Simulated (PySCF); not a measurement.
**Property calculation of SiH₃O₃**

SiH₃O₃, multiplicity 2, computed with BLYP/def2-SVP, UKS (PySCF 2.14.0).

The geometry comes from this level: PBE0-D4/def2-TZVP.

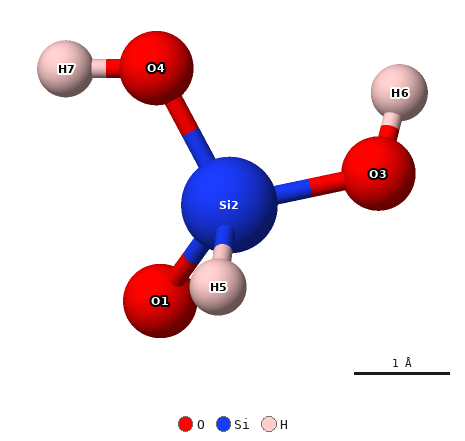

**Figure 1.** The structure as given in the input (ball-and-stick view, seen on its broad side; atoms are numbered from 1 in the order of the input).

## Summary

```csv
quantity,value
outcome,converged
total energy,−516.697409 hartree
basis functions,75
⟨S²⟩,0.752
dipole moment,2.17 D
hardware,"1 thread of Arm Neoverse V2, 24 GiB of memory available, shared host"
wall time,25 s
peak memory,0.39 GiB
```

## Input file (input.py)
```python
from pyscf import gto, dft

mol = gto.M(
    atom='''
O     -2.974618    -1.784468     0.000567
Si    -0.556335     0.172721     0.362072
O      1.516694    -0.591862     2.489525
O      0.999476     0.481691    -2.289214
H     -1.980811     2.416015     1.250810
H      3.077419    -1.316194     1.922607
H      0.034015     0.493407    -3.822349
''',
    basis='def2-svp',
    spin=1,
    verbose=3,
    charge=0,
    unit='bohr',
    max_memory=1860,
)

myscf = dft.UKS(mol, xc='blyp')
myscf.grids.level = 4
myscf.conv_tol = 1e-10
myscf.kernel()
if not myscf.converged:
    myscf = myscf.newton().run(myscf.mo_coeff, myscf.mo_occ)

e_final = myscf.e_tot
print('E(%s) = %.9f' % ('BLYP', e_final))
dip = myscf.dip_moment()
pop, q = myscf.mulliken_pop()
quad = myscf.quad_moment()
```

Launch command:
```bash
OMP_NUM_THREADS=1 python input.py
```

## What the program printed
```
WARN: HOMO -0.350551331389207 >= LUMO -0.350551331389207

converged SCF energy = -516.697409298226  <S^2> = 0.75230359  2S+1 = 2.0023023
E(BLYP) = -516.697409298
Dipole moment(X, Y, Z, Debye):  1.36166,  0.49233, -1.62202
 ** Mulliken pop       alpha | beta **
pop of  0 O 1s        0.99472 | 0.99473
pop of  0 O 2s        0.57904 | 0.55838
pop of  0 O 3s        0.36737 | 0.37590
pop of  0 O 2px       0.53066 | 0.38640
pop of  0 O 2py       0.56070 | 0.27368
pop of  0 O 2pz       0.55778 | 0.41515
pop of  0 O 3px       0.30869 | 0.23080
pop of  0 O 3py       0.32207 | 0.17321
pop of  0 O 3pz       0.35667 | 0.28813
pop of  0 O 3dxy      0.00110 | 0.00113
pop of  0 O 3dyz      0.00042 | 0.00029
pop of  0 O 3dz^2     0.00041 | 0.00037
pop of  0 O 3dxz      0.00055 | 0.00049
pop of  0 O 3dx2-y2    0.00083 | 0.00056
pop of  1 Si 1s        0.99957 | 0.99957
pop of  1 Si 2s        0.98824 | 0.98833
pop of  1 Si 3s        0.47426 | 0.48270
pop of  1 Si 4s        0.00658 | 0.00409
pop of  1 Si 2px       0.98708 | 0.98720
pop of  1 Si 2py       0.98725 | 0.98728
pop of  1 Si 2pz       0.98689 | 0.98694
pop of  1 Si 3px       0.20700 | 0.21534
pop of  1 Si 3py       0.20478 | 0.20756
pop of  1 Si 3pz       0.19577 | 0.19933
pop of  1 Si 4px       0.09183 | 0.09637
pop of  1 Si 4py       0.14695 | 0.15557
pop of  1 Si 4pz       0.09415 | 0.10213
pop of  1 Si 3dxy      0.06389 | 0.06520
pop of  1 Si 3dyz      0.04689 | 0.04210
pop of  1 Si 3dz^2     0.05436 | 0.05418
pop of  1 Si 3dxz      0.07740 | 0.07970
pop of  1 Si 3dx2-y2    0.04631 | 0.02204
pop of  2 O 1s        0.99414 | 0.99415
pop of  2 O 2s        0.53969 | 0.53963
pop of  2 O 3s        0.29929 | 0.29983
pop of  2 O 2px       0.44163 | 0.44179
pop of  2 O 2py       0.51399 | 0.51301
pop of  2 O 2pz       0.50801 | 0.50321
pop of  2 O 3px       0.20536 | 0.20525
pop of  2 O 3py       0.33643 | 0.33639
pop of  2 O 3pz       0.31680 | 0.31444
pop of  2 O 3dxy      0.00045 | 0.00045
pop of  2 O 3dyz      0.00087 | 0.00086
pop of  2 O 3dz^2     0.00089 | 0.00088
pop of  2 O 3dxz      0.00151 | 0.00151
pop of  2 O 3dx2-y2    0.00028 | 0.00028
pop of  3 O 1s        0.99416 | 0.99416
pop of  3 O 2s        0.54003 | 0.53958
pop of  3 O 3s        0.30344 | 0.30540
pop of  3 O 2px       0.50095 | 0.48824
pop of  3 O 2py       0.53362 | 0.53066
pop of  3 O 2pz       0.43293 | 0.42908
pop of  3 O 3px       0.31267 | 0.30870
pop of  3 O 3py       0.36946 | 0.36793
pop of  3 O 3pz       0.18459 | 0.18320
pop of  3 O 3dxy      0.00060 | 0.00060
pop of  3 O 3dyz      0.00015 | 0.00015
pop of  3 O 3dz^2     0.00037 | 0.00038
pop of  3 O 3dxz      0.00206 | 0.00206
pop of  3 O 3dx2-y2    0.00077 | 0.00075
pop of  4 H 1s        0.40400 | 0.33819
pop of  4 H 2s        0.19609 | 0.15889
pop of  4 H 2px       0.00177 | 0.00122
pop of  4 H 2py       0.00260 | 0.00290
pop of  4 H 2pz       0.00072 | 0.00068
pop of  5 H 1s        0.33989 | 0.34013
pop of  5 H 2s        0.03501 | 0.03588
pop of  5 H 2px       0.01489 | 0.01490
pop of  5 H 2py       0.01025 | 0.01022
pop of  5 H 2pz       0.00962 | 0.00955
pop of  6 H 1s        0.34007 | 0.34076
pop of  6 H 2s        0.03528 | 0.03493
pop of  6 H 2px       0.01101 | 0.01094
pop of  6 H 2py       0.00893 | 0.00895
pop of  6 H 2pz       0.01455 | 0.01445
In total            21.00000 | 20.00000
 ** Mulliken atomic charges   ( Nelec_alpha | Nelec_beta ) **
charge of  0O =     -0.28023  (     4.58100      3.69922 )
charge of  1Si =      0.66519  (     6.65919      6.67562 )
charge of  2O =     -0.31105  (     4.15936      4.15169 )
charge of  3O =     -0.32666  (     4.17577      4.15089 )
charge of  4H =     -0.10705  (     0.60517      0.50187 )
charge of  5H =      0.17966  (     0.40966      0.41068 )
charge of  6H =      0.18014  (     0.40984      0.41003 )
Traceless quadrupole moment (Debye*A):
```
